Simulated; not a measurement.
Run report: ZrNi, single-point calculation

System: ZrNi (Cmcm, 4 atoms in the cell).
Method: DFT LDA, scalar-relativistic, plane waves, PAW, spin-polarised.

Figures and captions count atoms from 1; the log counts them from 0 in places.

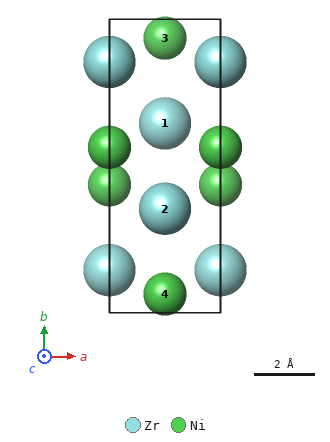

Fig. 1: The structure as given in the input (spheres-only view of the cell 2 times as large as that of the calculation, set on its symmetry axes, along the c axis; atoms are numbered from 1 in the order of the input).

Input file
```yaml
crystal:
  lattice:
    - [1.8559802517, -4.9044941846, 0.0]
    - [1.8559802517, 4.9044941846, 0.0]
    - [0.0, 0.0, 3.6576184585]
  atoms:
    - { symbol: Zr, position: [0.85475, 0.14525, 0.25] }
    - { symbol: Zr, position: [0.14525, 0.85475, 0.75] }
    - { symbol: Ni, position: [0.564, 0.436, 0.25], spin: 0.8 }
    - { symbol: Ni, position: [0.436, 0.564, 0.75], spin: 0.8 }
basis:
  ecutwfc: 420
  ecutrho_ratio: 4
kpoints:
  mp_grid: { grid: [10, 10, 10] }
hamiltonian:
  xc: lda
scf:
  occupations: { method: gaussian, width: 0.05 }
output:
  forces: true
  stress: true
  eigenvalues: true
  populations: true
magnetization:
  spin_polarized: true
```

Launch command:
```bash
dft run input.yaml --threads 4 --pin off --max-ram 9216MiB --backend cpu --events-out ev --progress --plain --runs-dir out
```

The program's output
```
Engine: dft, aarch64-unknown-linux-gnu
Pseudopotentials: kind: paw
Pseudopotential: Zr, paw, valence charge 12, recommended cutoff 420 eV (normal), Zr.paw
Pseudopotential: Ni, paw, valence charge 18, recommended cutoff 420 eV (normal), Ni.paw
Functional definition: SPW92
  exchange = slater_x
  correlation = pw_c
Crystal: 4 atoms, lattice volume = 66.588 Å³
Basis set: ecut = 420 eV, 1323 PW (Γ)
Bands: 37, of which v1, the nominal top of the filled ones, is band 30 counted from 1 (29 counted from 0)
Symmetry: 8 space group operations
Space group: Cmcm (ITA 63), of the structure as read, at distance tolerance 4.1e-5 Å
Magnetic group: BNS 63.457 (UNI 555), of the structure as read, at distance tolerance 4.1e-5 Å
k-points: 186 of 1000
Non-local potential: Zr, projectors of the file, l = 0: 3, l = 1: 2, l = 2: 2, l = 3: 2
Non-local potential: Ni, projectors of the file, l = 0: 3, l = 1: 2, l = 2: 3, l = 3: 1
PAW form: soft (Blöchl's): semilocal exchange-correlation on the pseudo side does not see the compensation charge
PAW frozen core: Zr, regenerated for the run's functional, and the local potential with it (the file was generated under x = pbe(κ = 0.804, μ = 0.2195149727645171), c = pbe(β = 0.06672455060314922))
PAW frozen core: Ni, regenerated for the run's functional, and the local potential with it (the file was generated under x = pbe(κ = 0.804, μ = 0.2195149727645171), c = pbe(β = 0.06672455060314922))
PAW one-centre angular grid: Zr, 590 points (default); XC on 64 Gauss nodes
PAW one-centre angular grid: Ni, 590 points (default); XC on 64 Gauss nodes
Initial density: superposition of atomic densities (chi_scale 0.1, normalization cell)
Starting moments: Σ|m| = 1.6 μB on 2 of 4 sites
Initial wavefunctions: pseudopotential atomic-orbital guess
Functional: x = slater, c = lda
SCF iter   1: F=—  HF=-19701.595027 eV  |F-HF|=—  |Δ(HF+E_count)|=         —  Δρ=7.77e-2 (↑7.77e-2 ↓4.13e-2)  dr2=2.43e0  dr2_m=1.79e0  M=0.257 μB ∫|m|=0.264 μB  β_m=0.30  ethr=3.10e-3  ⟨swp⟩=5.6  Hψ=45138  notcnv=0
Mixer restart at iter 1: flushing history
preconditioner: auto → Kerker (q_TF=auto, 2.681 Å⁻¹)  [metal: Δε(μ)=0.001 eV  Ē_g=11.614 eV  σ=0.050 eV  W_gap=0.02  n_scr=26 (ndim 8)  ℏωp=28.8 eV  f_vac=0.000  D(μ)=5.09/eV (n_scr^D=54)]
spin=Collinear: Kerker preconditioning applied to the charge; magnetization (m = ρ↑ − ρ↓) channel mixes plain (no charge-response kernel on spin).
SCF iter   2: F=—  HF=-19701.100305 eV  |F-HF|=—  |Δ(HF+E_count)|=   4.95e-1  Δρ=5.98e-2 (↑3.14e-2 ↓5.98e-2)  dr2=3.12e0  dr2_m=1.07e0  M=0.188 μB ∫|m|=0.188 μB  β_m=0.52  ethr=3.10e-3  ⟨swp⟩=2.1  Hψ=20901  notcnv=0  defer=744
SCF iter   3: F=—  HF=-19702.673864 eV  |F-HF|=—  |Δ(HF+E_count)|=    1.57e0  Δρ=2.90e-2 (↑2.39e-2 ↓2.90e-2)  dr2=1.17e0  dr2_m=3.43e-1  M=0.105 μB ∫|m|=0.114 μB  β_m=0.76  ethr=3.10e-3  ⟨swp⟩=2.8  Hψ=21286  notcnv=0  defer=754
SCF iter   4: F=—  HF=-19703.227605 eV  |F-HF|=—  |Δ(HF+E_count)|=   5.54e-1  Δρ=2.04e-2 (↑2.04e-2 ↓1.95e-2)  dr2=1.00e0  dr2_m=2.33e-4  M=0.005 μB ∫|m|=0.012 μB  β_m=0.69  ethr=1.95e-3  ⟨swp⟩=2.6  Hψ=23910  notcnv=0  defer=734
SCF iter   5: F=—  HF=-19703.065291 eV  |F-HF|=—  |Δ(HF+E_count)|=   1.62e-1  Δρ=7.53e-3 (↑7.53e-3 ↓6.40e-3)  dr2=7.11e-2  dr2_m=2.07e-4  M=0.002 μB ∫|m|=0.008 μB  β_m=0.84  ethr=1.67e-3  ⟨swp⟩=2.1  Hψ=20493  notcnv=0  defer=734
SCF iter   6: F=—  HF=-19703.086441 eV  |F-HF|=—  |Δ(HF+E_count)|=   2.12e-2  Δρ=3.64e-3 (↑2.27e-3 ↓3.64e-3)  dr2=1.88e-2  dr2_m=3.08e-4  M=0.002 μB ∫|m|=0.007 μB  β_m=0.92  ethr=1.18e-4  ⟨swp⟩=2.4  Hψ=21016  notcnv=0  defer=717
SCF iter   7: F=—  HF=-19703.090430 eV  |F-HF|=—  |Δ(HF+E_count)|=   3.99e-3  Δρ=3.76e-4 (↑1.05e-4 ↓3.76e-4)  dr2=1.87e-4  dr2_m=1.73e-5  M=0.003 μB ∫|m|=0.005 μB  β_m=0.96  ethr=3.13e-5  ⟨swp⟩=2.0  Hψ=20243  notcnv=0  defer=719
SCF iter   8: F=—  HF=-19703.090507 eV  |F-HF|=—  |Δ(HF+E_count)|=   7.72e-5  Δρ=9.64e-5 (↑7.86e-5 ↓9.64e-5)  dr2=2.04e-5  dr2_m=1.95e-7  M=0.002 μB ∫|m|=0.002 μB  β_m=0.98  ethr=3.12e-7  ⟨swp⟩=2.0  Hψ=18822  notcnv=0  defer=719
SCF iter   9: F=—  HF=-19703.090509 eV  |F-HF|=—  |Δ(HF+E_count)|=   1.30e-6  Δρ=2.75e-5 (↑2.58e-5 ↓2.75e-5)  dr2=1.44e-6  dr2_m=3.33e-8  M=0.001 μB ∫|m|=0.001 μB  β_m=0.98  ethr=3.41e-8  ⟨swp⟩=2.2  Hψ=19882  notcnv=0  defer=719
SCF iter  10: F=—  HF=-19703.090509 eV  |F-HF|=—  |Δ(HF+E_count)|=   4.51e-8  Δρ=7.08e-6 (↑6.82e-6 ↓7.08e-6)  dr2=9.57e-8  dr2_m=6.83e-9  M=0.000 μB ∫|m|=0.000 μB  β_m=0.99  ethr=2.40e-9  ⟨swp⟩=2.0  Hψ=21154  notcnv=0  defer=719
SCF iter  11: F=—  HF=-19703.090509 eV  |F-HF|=—  |Δ(HF+E_count)|=   2.79e-8  Δρ=3.36e-6 (↑2.97e-6 ↓3.36e-6)  dr2=1.62e-8  dr2_m=1.28e-9  M=0.000 μB ∫|m|=0.000 μB  β_m=0.98  ethr=1.60e-10  ⟨swp⟩=2.1  Hψ=21322  notcnv=0  defer=719
SCF iter  12: F=—  HF=-19703.090509 eV  |F-HF|=—  |Δ(HF+E_count)|=   1.33e-9  Δρ=1.66e-6 (↑1.66e-6 ↓1.61e-6)  dr2=6.05e-9  dr2_m=7.16e-11  M=0.000 μB ∫|m|=0.000 μB  β_m=0.94  ethr=2.71e-11  ⟨swp⟩=2.0  Hψ=19472  notcnv=0  defer=719
SCF iter  13: F=-19703.090509 eV  HF=-19703.090509 eV  |F-HF|=5.53e-9  |Δ(HF+E_count)|=  3.97e-10  Δρ=1.55e-6 (↑1.55e-6 ↓1.55e-6)  dr2=6.00e-9  dr2_m=1.60e-11  M=0.000 μB ∫|m|=0.000 μB  ethr=1.01e-11  ⟨swp⟩=7.6  Hψ=42577  notcnv=0
SCF 1 converged in 13 iterations: F = -19703.090509 eV  dr2 = 6.00e-9
  greatest PAW one-centre occupation: 1.001 electrons in one spin orbital (limit 2), on the Ni atom at site 3 (counted from 0), in its partial waves of l = 1
```

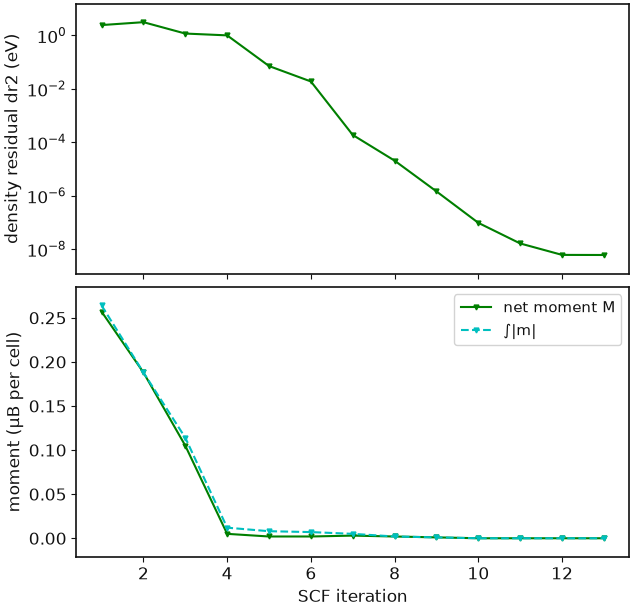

Fig. 2: Convergence of the self-consistent field: density residual dr2 and magnetic moment against the SCF iteration. The residual falls almost steadily, with no more than small rises. The net moment goes from 0.3 to 0.0 μB per cell, and ∫|m| falls to zero.

```
WARN: the starting moments were not kept: the SCF closed with an absolute magnetisation of 2.2e-5 μB, where they sum to 1.6 μB in size (2 sites). That is at most 0.1 of that sum. Measured as dr2_m measures the in/out step, that magnetisation stands 2.6e-11 eV from none, at or under the dr2_threshold of 1.0e-7 eV: it is no larger than a step whose dr2_m would equal this threshold. The system may hold no moment; this SCF shows only that its start led to no more than that. To try another start: raise the starting moments (crystal.atoms[].spin, magnetization.per_species, magnetization.initial_magnetization, or on a non-collinear deck that types none of these the spinor_matrix: blocks that start its atoms; where the total moment is fixed, keep their sum and leave initial_magnetization as it is; typed ones take the place of any that the run laid by itself, positive ones on a crystal's lanthanoids without a Hubbard term where scf.initial_density.shell_occupations: [] is typed) or, if the notice of its spin-set hold's release reads "site moments contracting" or "site moments show no strong build", lengthen the hold (scf.mixing.spin_hold: { on: { confirm: 4 } }). Each may lead to a state that holds a moment. A second SCF, from the converged charge density, with the starting moments and any scf.initial_density.shell_occupations laid on it anew, would have followed, and was not run: the deck does not ask for one (magnetization.retry_lost_moments is false, the default). To let it run, set magnetization.retry_lost_moments: true and run the deck again, where that key's refused combinations let it; where memory then withholds it, that run's warning says so.
SCF converged after 13 iterations
Magnetization: 0.0000 μB (30.0000 up, 30.0000 down)
Absolute magnetization: 0.0000 μB (∫|ρ↑−ρ↓|, with the PAW one-centre terms)
Spin contamination: 0.0000 ħ² per cell (⟨S²⟩ above its minimum at these occupations)
Per-site moments (μB) at R_I (Å): [(4.7502365384854685e-6, 1.1239685291960486), (4.750236538785805e-6, 1.1239685291960486), (8.62405516610514e-7, 0.9150576193029218), (8.62405516385014e-7, 0.9150576193029218)]
Free energy (F): -19703.090509 eV
Harris-Foulkes:  -19703.090509 eV  (|F-HF|=5.53e-9)
Internal energy: -19703.083398 eV  (E = F + TS)
E sigma→0 (E₀):  -19703.086953 eV
Entropy (-TS):   -0.007111 eV (-1.778 meV/atom)
Fermi energy:    15.495202 eV
--- Per-component energies (eV) ---
  E_band       = -827.606341
  E_kinetic    = 1236.864241
  E_local      = -10298.307950  (includes V_loc(G=0)·N_el)
  E_nonlocal   = 1439.985677
  E_hartree    = 4304.828444
  E_xc         = -491.927563
  E_vxc        = -602.569632  (∫ρ·V_xc dr)
  E_paw        = -8821.464521  (= ΣΔE_a)
  E_vpaw       = -1213.245717  (= ΣTr[D̂ρ^β])
  E_aug_tail   = 0.000900  (compensation charges beyond the density's cutoff)
  E_ewald      = -7074.671668
  E_core_change = 1.609043  (= ΣΔE_core)
  E_smearing   = -0.007111  (= −TS)
  E_closure    = 0.000000  (closes the sum)
  Σ components = -19703.090509   (vs F -19703.090509, Δ=0.00e0)
--- Forces (eV/Å), atoms counted from 1 ---
  atom   1  Zr     0.00000000    -0.03498307    -0.00000000
  atom   2  Zr     0.00000000     0.03498307     0.00000000
  atom   3  Ni     0.00000000    -1.33750643    -0.00000000
  atom   4  Ni     0.00000000     1.33750643     0.00000000
  max |Σ_I F_I| component: 2.22e-16 eV/Å
--- Stress (GPa, compression-positive) ---
       -9.104903       0.000000       0.000000
        0.000000      -6.853378      -0.000000
        0.000000      -0.000000      -0.280817
  P = ⅓ Tr σ = -5.4130 GPa (-54.130 kbar)
--- Band table (eV; the first three rows and the last of 372) ---
  k-point 0 ↑: bands = ["-87.2028", "-87.1536", "-48.1661", "-48.0629", "-47.9785", "-47.9664", "-47.9375", "-47.9161", "-33.1912", "-33.1039", "-11.5003", "-11.2689", "-11.2473", "-11.0996", "-11.0449", "-11.0293", "8.3157", "11.4929", "11.8669", "11.8962", "12.1805", "12.2611", "12.9241", "13.6241", "13.6493", "13.6721", "13.6939", "14.0703", "15.9080", "16.0115", "16.0696", "16.4759", "16.6357", "16.9936", "18.1851", "18.8913", "19.5306"]
  k-point 1 ↑: bands = ["-87.2016", "-87.1548", "-48.1649", "-48.0671", "-47.9774", "-47.9639", "-47.9385", "-47.9157", "-33.1881", "-33.1051", "-11.4885", "-11.2799", "-11.2429", "-11.1023", "-11.0530", "-11.0505", "8.4603", "11.4783", "11.7947", "11.9604", "12.2723", "12.4275", "12.8434", "13.4165", "13.5973", "13.7039", "13.8203", "14.1670", "15.6697", "16.0501", "16.1181", "16.2209", "16.6301", "17.0101", "18.5426", "18.8449", "19.4160"]
  k-point 2 ↑: bands = ["-87.1981", "-87.1583", "-48.1611", "-48.0785", "-47.9745", "-47.9569", "-47.9414", "-47.9153", "-33.1795", "-33.1089", "-11.4550", "-11.3070", "-11.2301", "-11.1105", "-11.1066", "-11.0777", "8.8799", "11.4119", "11.8491", "12.1302", "12.3095", "12.7042", "12.8105", "12.9558", "13.5264", "13.9039", "14.0601", "14.2271", "15.3822", "15.5207", "16.1243", "16.1598", "16.5763", "16.9994", "18.8322", "18.9512", "19.1416"]
  k-point 185 ↓: bands = ["-87.1782", "-87.1782", "-48.1291", "-48.1291", "-47.9579", "-47.9579", "-47.9273", "-47.9273", "-33.1374", "-33.1374", "-11.5117", "-11.5117", "-11.1640", "-11.1640", "-11.0560", "-11.0560", "11.5251", "11.5251", "12.0048", "12.0048", "12.3227", "12.3227", "12.7243", "12.7243", "13.3977", "13.3977", "13.6360", "13.6360", "15.2707", "15.2707", "16.6310", "16.6310", "17.1754", "17.1754", "18.2539", "18.2539", "18.7629"]
--- Löwdin populations: 4 sites ---
  site symbol       q [e]    m [muB]
     0     Zr     11.9813     0.0000
     1     Zr     11.9813     0.0000
     2     Ni     17.7597     0.0000
     3     Ni     17.7597     0.0000
  spilling = 0.008633 (of n_electrons = 60.000000)
```

File populations.tsv
```
# site	symbol	l	j	q_up	q_dn
# orbitals = lowdin
# n_electrons = 60.000000
# spilling = 0.008633
0	Zr	0_4S	-	0.979111	0.979111
0	Zr	0_5S	-	0.437026	0.437026
0	Zr	1_4P	-	2.993055	2.993055
0	Zr	2_4D	-	1.581468	1.581459
1	Zr	0_4S	-	0.979111	0.979111
1	Zr	0_5S	-	0.437026	0.437026
1	Zr	1_4P	-	2.993055	2.993055
1	Zr	2_4D	-	1.581468	1.581459
2	Ni	0_3S	-	0.995065	0.995065
2	Ni	0_4S	-	0.457458	0.457458
2	Ni	1_3P	-	2.997074	2.997074
2	Ni	2_3D	-	4.430261	4.430261
3	Ni	0_3S	-	0.995065	0.995065
3	Ni	0_4S	-	0.457458	0.457458
3	Ni	1_3P	-	2.997074	2.997074
3	Ni	2_3D	-	4.430261	4.430261
```

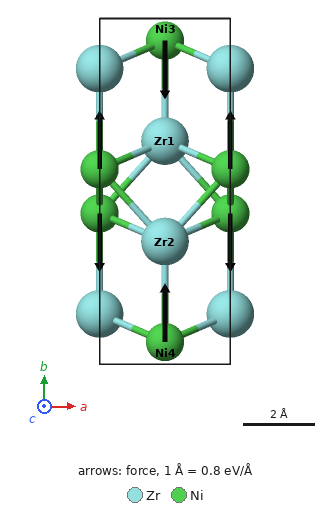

Fig. 3: Forces on the atoms as black arrows (ball-and-stick view of the cell 2 times as large as that of the calculation, set on its symmetry axes, along the c axis; atoms are numbered from 1 in the order of the input); the smallest are left out. The largest act on Ni3, Ni4 (1.34 eV/Å). The geometry is not a stationary point of this energy.

Results in brief

| quantity | value |
| --- | --- |
| outcome | converged |
| space group (tolerance 0.01 Å) | Cmcm (63) |
| electrons treated | 60 |
| free energy | −19703.0905 eV |
| Fermi energy | 15.495 eV |
| gap on the k-point mesh | none (metallic) |
| net moment of the cell | 0.00 μB |
| integrated absolute moment | 0.00 μB |
| pressure | −5.41 GPa |
| largest force (length of the vector) | 1.338 eV/Å |
| hardware | 4 threads of Arm Neoverse V2, 24 GiB of memory available, shared host |
| wall time | 20 s (CPU time 76 s) |
| peak memory | 0.88 GiB |

Notes

The program warns: some starting moments were not kept.
